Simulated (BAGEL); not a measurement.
**OH− (SMILES [OH-]): levels of theory compared**

Wanted: a comparison of 6 runs (HF/3-21G, HF/6-31G*, HF/aug-cc-pVTZ, CASPT2(8,5)/6-31G*, NEVPT2(8,5)/6-31G*, FCI/3-21G) of OH−. 

The results are computed with BAGEL 1.2.2.

**1. Starting point**

OH− has 2 atoms, charge -1, and is taken as a singlet. SMILES: `[OH-]`. The O1–H2 distance was set to 1.445 Å, away from the relaxed value.

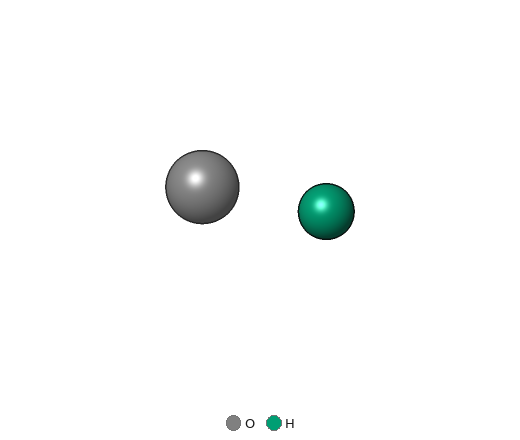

Viewed from a chosen angle; oxygen grey, hydrogen teal.

**2. A single-point energy at HF/3-21G (density fitting with qzvpp-jkfit) (run 1)**

input.json reads:

```json
{ "bagel" : [

{
  "title" : "molecule",
  "basis" : "3-21g",
  "df_basis" : "qzvpp-jkfit",
  "angstrom" : true,
  "geometry" : [
    { "atom" : "O", "xyz" : [    0.823580,   -0.263594,    0.424990 ] },
    { "atom" : "H", "xyz" : [   -0.411800,    0.131800,   -0.212500 ] }
  ]
},
{
  "title" : "hf",
  "charge" : -1
},
{
  "title" : "print",
  "file" : "orbitals.molden",
  "orbitals" : true
}

]}
```

The run is started by

```sh
$ BAGEL_NUM_THREADS=1 BAGEL input.json > input.out
```

Log:

```text
* using 1 threads per process

  ===============================================================
  ===============================================================

  *** Geometry ***

  { "atom" : "O", "xyz" : [      1.556341,     -0.498120,      0.803115 ] },
  { "atom" : "H", "xyz" : [     -0.778189,      0.249066,     -0.401567 ] },

  Number of auxiliary basis functions:       95

  Since a DF basis is specified, we compute 2- and 3-index integrals:
    o Being stored without compression. Storage requirement is 0.000 GB

  Number of basis functions:       11
  Number of electrons      :        9

    * METHOD: MOLECULE                             0.02

  *** RHF ***

  === Nuclear Repulsion ===
     2.9290916036

      * DIIS with orbital gradients will be used.

  === RHF iteration (3-21g) ===
      0        -74.48802380          0.16094889           0.00
      1        -74.72175030          0.08974251           0.00
      2        -74.82311397          0.01010252           0.00
      3        -74.82564411          0.00194698           0.00
      4        -74.82570581          0.00012984           0.00
      5        -74.82570618          0.00001324           0.00
      6        -74.82570618          0.00000172           0.00
      7        -74.82570618          0.00000004           0.00
      8        -74.82570618          0.00000001           0.00
    * SCF iteration converged.

    * Permanent dipole moment:
           (   -0.388916,     0.124476,    -0.200691) a.u.

    * METHOD: HF                                   0.03

    * METHOD: PRINT                                0.00

  ===============================================================
```

Wall time 0.16 s (1 thread of Arm Neoverse V1, shared host).

**3. The energy at HF/6-31G(d) (density fitting with qzvpp-jkfit, spherical functions) (run 2)**

hf.json reads:

```json
{ "bagel" : [

{
  "title" : "molecule",
  "basis" : "6-31gs.json",
  "df_basis" : "qzvpp-jkfit",
  "angstrom" : true,
  "geometry" : [
    { "atom" : "O", "xyz" : [    0.823580,   -0.263594,    0.424990 ] },
    { "atom" : "H", "xyz" : [   -0.411800,    0.131800,   -0.212500 ] }
  ]
},
{
  "title" : "hf",
  "charge" : -1
},
{
  "title" : "print",
  "file" : "orbitals.molden",
  "orbitals" : true
}

]}
```

The basis set 6-31G* is read from a file made from the Basis Set Exchange's data (not shown).

The run is started by

```sh
$ BAGEL_NUM_THREADS=1 BAGEL hf.json > hf.out
```

Log:

```text
* using 1 threads per process

  ===============================================================
  ===============================================================

  *** Geometry ***

  { "atom" : "O", "xyz" : [      1.556341,     -0.498120,      0.803115 ] },
  { "atom" : "H", "xyz" : [     -0.778189,      0.249066,     -0.401567 ] },

  Number of auxiliary basis functions:       95

  Since a DF basis is specified, we compute 2- and 3-index integrals:
    o Being stored without compression. Storage requirement is 0.000 GB

  Number of basis functions:       16
  Number of electrons      :        9

    * METHOD: MOLECULE                             0.01

  *** RHF ***

  === Nuclear Repulsion ===
     2.9290916036

      * DIIS with orbital gradients will be used.

  === RHF iteration (6-31gs.json) ===
      0        -74.86042120          0.11738342           0.00
      1        -75.03722986          0.08227809           0.00
      2        -75.24799710          0.00845814           0.00
      3        -75.25168030          0.00174123           0.00
      4        -75.25183351          0.00028645           0.00
      5        -75.25183893          0.00005782           0.00
      6        -75.25183903          0.00000926           0.00
      7        -75.25183904          0.00000213           0.00
      8        -75.25183904          0.00000027           0.00
      9        -75.25183904          0.00000008           0.00
     10        -75.25183904          0.00000002           0.00
     11        -75.25183904          0.00000000           0.00
    * SCF iteration converged.

    * Permanent dipole moment:
           (   -0.184412,     0.059023,    -0.095162) a.u.

    * METHOD: HF                                   0.03

    * METHOD: PRINT                                0.00

  ===============================================================
```

Run time: 0.16 s. Hardware: 1 thread of Arm Neoverse V1, shared host.

Runs 3 to 4 aren't shown in full; the table further down has their settings and results.

**4. A single-point energy at NEVPT2(8,5)/6-31G(d) (density fitting with qzvpp-jkfit, spherical functions) (run 5)**

nevpt2.json reads:

```json
{ "bagel" : [

{
  "title" : "molecule",
  "basis" : "6-31gs.json",
  "df_basis" : "qzvpp-jkfit",
  "angstrom" : true,
  "geometry" : [
    { "atom" : "O", "xyz" : [       0.823580,      -0.263594,       0.424990 ] },
    { "atom" : "H", "xyz" : [      -0.411800,       0.131800,      -0.212500 ] }
  ]
},

{
  "title" : "hf",
  "charge" : -1
},

{
  "title" : "casscf",
  "nstate" : 1,
  "nact" : 5,
  "nclosed" : 1,
  "charge" : -1,
  "maxiter" : 200,
  "natocc" : true
},

{
  "title" : "nevpt2",
  "nstate" : 1,
  "nact" : 5,
  "nclosed" : 1,
  "charge" : -1,
  "maxiter" : 200,
  "natocc" : true,
  "ncore" : 1
}

]}
```

The basis set 6-31G* is read from a file made from the Basis Set Exchange's data (not shown).

The run is started by

```sh
$ BAGEL_NUM_THREADS=1 BAGEL nevpt2.json > nevpt2.out
```

Log:

```text
* using 1 threads per process

  ===============================================================
  ===============================================================

  *** Geometry ***

  { "atom" : "O", "xyz" : [      1.556341,     -0.498120,      0.803115 ] },
  { "atom" : "H", "xyz" : [     -0.778189,      0.249066,     -0.401567 ] },

  Number of auxiliary basis functions:       95

  Since a DF basis is specified, we compute 2- and 3-index integrals:
    o Being stored without compression. Storage requirement is 0.000 GB

  Number of basis functions:       16
  Number of electrons      :        9

    * METHOD: MOLECULE                             0.01

  *** RHF ***

  === Nuclear Repulsion ===
     2.9290916036

      * DIIS with orbital gradients will be used.

[... 6 lines left out ...]
    * SCF iteration converged.
[... 1 line left out ...]
    * Permanent dipole moment:
[... 22 lines left out ...]
    * Second-order optimization converged. *
[... 13 lines left out ...]
     * ci vector, state   0, <S^2> = 0.0000
       2222.    -0.9667794479
       222.2     0.2512105315

    * METHOD: CASSCF                               0.06

    * freezing 1 orbital

  === DF-NEVPT2 calculation ===

    * 3-index integral transformation done
    * assembly done

      NEVPT2 correlation energy:   -0.1350273752      0.00

          (+0)      0.0000000000
          (+0)'     0.0000000000
          (+1)      0.0000000000
          (+1)'     0.0000000000
          (+2)      0.0000000000
          (-1)      0.0000000000
          (-1)'    -0.0362633195
          (-2)     -0.0987640557

      NEVPT2 total energy:        -75.4372920917

    * METHOD: NEVPT2                               0.04

  ===============================================================
```

Run time: 0.26 s. Hardware: 1 thread of Arm Neoverse V1, shared host.

**5. A single-point energy at FCI/3-21G (density fitting with qzvpp-jkfit) (run 6)**

fci.json reads:

```json
{ "bagel" : [

{
  "title" : "molecule",
  "basis" : "3-21g",
  "df_basis" : "qzvpp-jkfit",
  "angstrom" : true,
  "geometry" : [
    { "atom" : "O", "xyz" : [    0.823580,   -0.263594,    0.424990 ] },
    { "atom" : "H", "xyz" : [   -0.411800,    0.131800,   -0.212500 ] }
  ]
},
{
  "title" : "hf",
  "charge" : -1
},
{
  "title" : "fci",
  "nstate" : 1,
  "charge" : -1,
  "ncore" : 1
}

]}
```

The run is started by

```sh
$ BAGEL_NUM_THREADS=1 BAGEL fci.json > fci.out
```

Log:

```text
* using 1 threads per process

  ===============================================================
  ===============================================================

  *** Geometry ***

  { "atom" : "O", "xyz" : [      1.556341,     -0.498120,      0.803115 ] },
  { "atom" : "H", "xyz" : [     -0.778189,      0.249066,     -0.401567 ] },

  Number of auxiliary basis functions:       95

  Since a DF basis is specified, we compute 2- and 3-index integrals:
    o Being stored without compression. Storage requirement is 0.000 GB

  Number of basis functions:       11
  Number of electrons      :        9

    * METHOD: MOLECULE                             0.02

  *** RHF ***

  === Nuclear Repulsion ===
     2.9290916036

      * DIIS with orbital gradients will be used.

  === RHF iteration (3-21g) ===
      0        -74.48802380          0.16094889           0.00
      1        -74.72175030          0.08974251           0.00
      2        -74.82311397          0.01010252           0.00
[... 5 lines of this table left out ...]
      8        -74.82570618          0.00000001           0.00
    * SCF iteration converged.

    * Permanent dipole moment:
           (   -0.388916,     0.124476,    -0.200691) a.u.

    * METHOD: HF                                   0.03

  ---------------------------
        FCI calculation
  ---------------------------

  Performs exactly the same way as Knowles & Handy 1984 CPL

  o alpha-beta strings
      length:           420
  o size of the space
      determinant space:  44100
      spin-adapted space: 13860

  o single displacement lists (alpha)
      length:          5880
  o single displacement lists (beta)
      length:          5880
 Constructing space of all determinants that can formed by removing 1 electron from 4 alpha and 4 beta electrons.

 Space is made up of 4 determinants.
  o forming links

     guess   0:   closed 1111......           open ..........

  === FCI iteration ===

      0  0       -74.82570618     3.20e-03      0.04
      1  0       -74.94171221     1.24e-03      0.04
      2  0       -74.95506820     4.72e-04      0.04
[... 12 lines of this table left out ...]
     15  0 *     -74.95752775     8.40e-11      0.04

     * ci vector, state   0, <S^2> = 0.0000
       2222......    -0.9617141480
       2.222.....     0.2009105693

    * METHOD: FCI                                  0.66

  ===============================================================
```

Run time: 0.83 s. Hardware: 1 thread of Arm Neoverse V1, shared host.

**6. Overview of the runs**

```tsv
run	level	iteration cap	active rule	energy (Eh)	wall time
1	HF/3-21G (density fitting with qzvpp-jkfit)	–	–	-74.825706	0.16 s
2	HF/6-31G* (density fitting with qzvpp-jkfit, spherical functions)	–	–	-75.251839	0.16 s
3	HF/aug-cc-pVTZ (density fitting with qzvpp-jkfit)	–	–	-75.318472	0.22 s
4	CASPT2(8,5)/6-31G* (density fitting with qzvpp-jkfit, spherical functions)	200	valence	-75.454863	0.3 s
5	NEVPT2(8,5)/6-31G* (density fitting with qzvpp-jkfit, spherical functions)	200	valence	-75.437292	0.26 s
6	FCI/3-21G (density fitting with qzvpp-jkfit)	–	–	-74.957528	0.83 s
```

**7. What came out**

| quantity | value |
| --- | --- |
| run 6: total energy | -74.95753 Eh |

In words: Against full CI in this basis: HF +131.8 mEh. Over runs 1, 2, 3 the HOMO–LUMO gap runs from 9.01 eV (HF/aug-cc-pVTZ) to 16.51 eV (HF/3-21G). The empty levels of an anion lie above zero and hang on the basis. All runs together took 1.9 s, the longest 0.83 s.
